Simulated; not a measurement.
# Where F sits on Re(0001)

F atoms on one face of a Re(0001) slab of four planes, one for every four atoms of the outermost plane. The atoms were relaxed with PBE. Deeper planes are drawn paler.

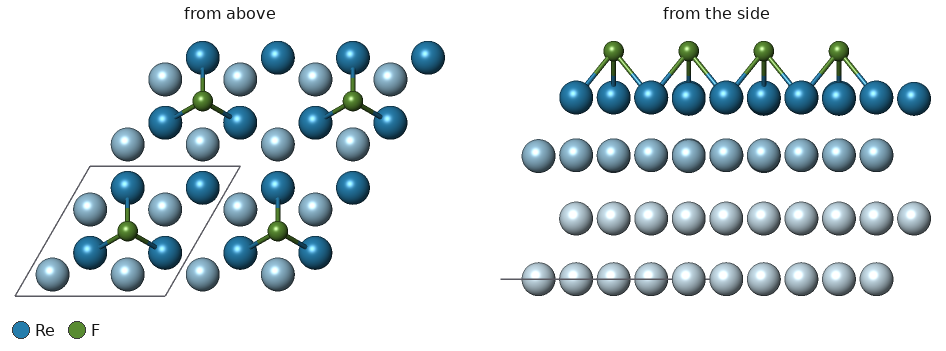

Each F sits in a hollow between three atoms, 1.71 Å above the outermost plane of Re, with F–Re distances of 2.33 Å. No atom of the second plane lies below it, which makes it the fcc hollow. Whether another site would be lower in energy isn't told by this run.

Measured cost: 3 min on 4 threads of Arm Neoverse V2, shared host (relaxation of atoms and DOS, PBE, Re16F, 17 atoms, k-mesh 6×6×1, cutoff 420 eV).
